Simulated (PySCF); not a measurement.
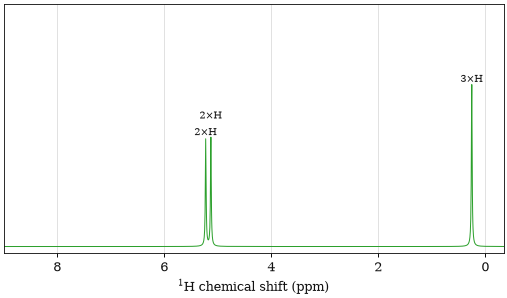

GIAO shifts, PBE0/pcSseg-1 with PySCF, at a GFN2-xTB geometry (no frequency check), against TMS for ¹H computed at the same level. Gas phase, fully decoupled, line heights follow the number of nuclei, widths are arbitrary (no quadrupolar broadening); values of one conformer, averaged over methyl-type rotors and exact or near symmetry; other conformers aren't averaged in.

> Which molecule was computed?
A. CH₇FGeSi, SMILES FC[SiH2][GeH3], singlet
B. CH₇FO₃Si₃, SMILES C[Si]1(F)O[SiH2]O[SiH2]O1
C. C₅H₅NO (pyrrole-2-carboxaldehyde), SMILES O=Cc1ccc[nH]1
D. C₅H₅NOSe, SMILES CC(=O)c1cn[se]c1

B. Its ¹H signals: 5.22 (2 H), 5.13 (2 H), 0.25 (3 H) ppm.

Known limits of this run: the tight-binding geometry is rougher than a DFT one and adds to the error.

Timing: 4 timed runs behind this (PBE0/pcSseg-1 NMR shielding; inputs of 11 to 15 atoms) took 11 to 39 s of wall time each, on one thread of Arm Neoverse V1 or Arm Neoverse V2. The hosts were shared with other jobs.
